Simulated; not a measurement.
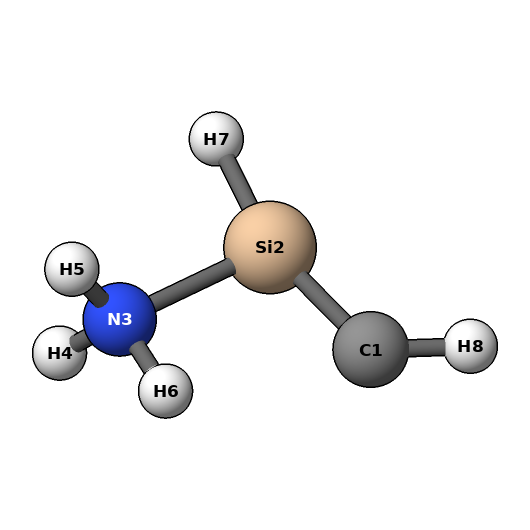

The questions are on Mulliken charges. The geometry was computed by an optimisation with PBE0-D4/def2-TZVP. No frequency run is at hand to confirm it as a minimum. Method: RKS PBE0-D4/def2-TZVP.

Give the Mulliken charges atom by atom.

```
atom  value (e)
  C1      −0.53
 Si2       0.01
  N3      −0.45
  H4       0.28
  H5       0.28
  H6       0.30
  H7      −0.01
  H8       0.12
```

Mulliken values depend strongly on the basis set and can even reverse the polarity of a bond.

The PBE0-D4/def2-TZVP run behind this (8 atoms in its input) needed 16 s of wall time on 2 threads of Arm Neoverse V2. The host was shared, and the program was a development build.
